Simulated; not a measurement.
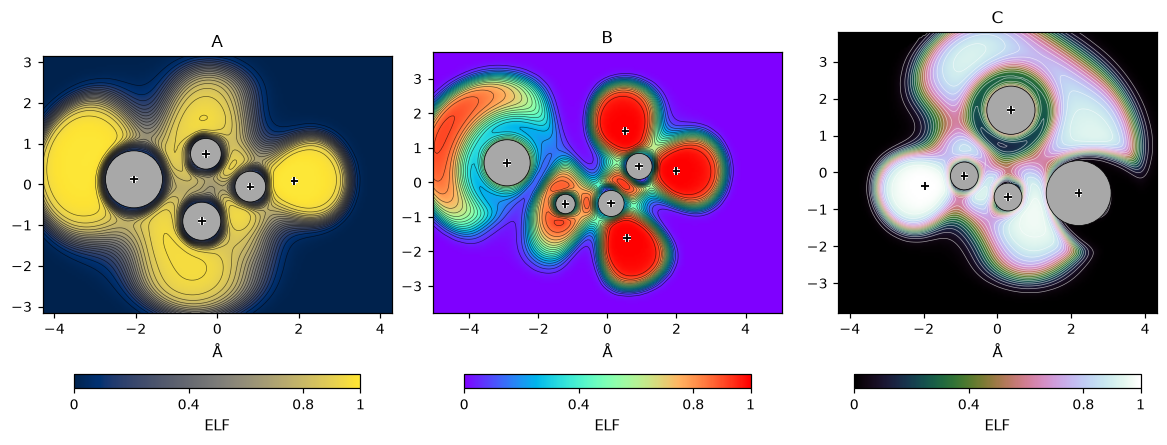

The electron localisation function of 3 systems, each on a plane through atoms (crosses mark nuclei in the plane; grey discs cover the cores).

Computed with isolated molecule in a Gaussian basis; Kohn-Sham density functional theory, functional PBE0.

System 1: C$_{2}$HLiSn, the molecular plane. Geometry: r2SCAN-D4/def2-SVP; core potentials replace the inner electrons of Sn.

```xyz
5

C    -1.3903    1.3536   -0.4234
C    -0.3239    0.7650   -0.9144
Li   -2.2599    2.8778    0.3473
Sn    0.5239    2.7192   -0.4458
H    -0.0209   -0.1982   -1.3362
```

System 2: C$_{2}$HBSi, the molecular plane. Geometry: PBE0-D3(BJ)/def2-SVP.

```xyz
5

C    -0.3660    0.7439   -0.5157
C     0.3286    0.6531    0.6463
B     0.2800   -0.5694   -0.4745
Si    1.3256   -0.8476    1.1551
H    -0.9944    1.4952   -1.0009
```

System 3: C$_{2}$H$_{3}$InO (SMILES C=C[O][In]), the molecular plane. Geometry: PBE0-D3(BJ)/def2-SVP; core potentials replace the inner electrons of In.

```xyz
7

C    -0.5999   -0.5166   -0.7609
C     0.3208   -0.0343   -1.6129
In    1.0570   -1.5760    1.8052
O    -0.3957   -1.0589    0.4267
H    -1.6641   -0.4726   -1.0512
H     0.0124    0.3900   -2.5696
H     1.3901   -0.0518   -1.3784
```

Match each panel to its system.

Answer. Panel A is system 2, C$_{2}$HBSi: the plane holds C, B, Si and H. C–C (1.36 Å): the ELF peaks at about 0.90 between the atoms: a covalent bond. Panel B is system 3, C$_{2}$H$_{3}$InO: the plane holds C, In, O and H. C–O (1.32 Å): the ELF peaks at about 0.90 between the atoms: a shared but strongly polarised pair. Panel C is system 1, C$_{2}$HLiSn: the plane holds C, Li, Sn and H. C–C (1.31 Å): the ELF peaks at about 0.90 between the atoms; a short, multiple covalent bond.

Run times: 3 timed runs behind this (inputs of 5 to 7 atoms) took 11 to 15 s of wall time each, on 1 to 2 threads of Intel Xeon at 2.5 GHz (Skylake/Cascade Lake). Launch command of the longest: `dft run input.yaml --threads 1 --pin off --max-ram 2610MiB --events-out events.jsonl --progress --plain --runs-dir runs`. The hosts were shared, and the program was a development build.
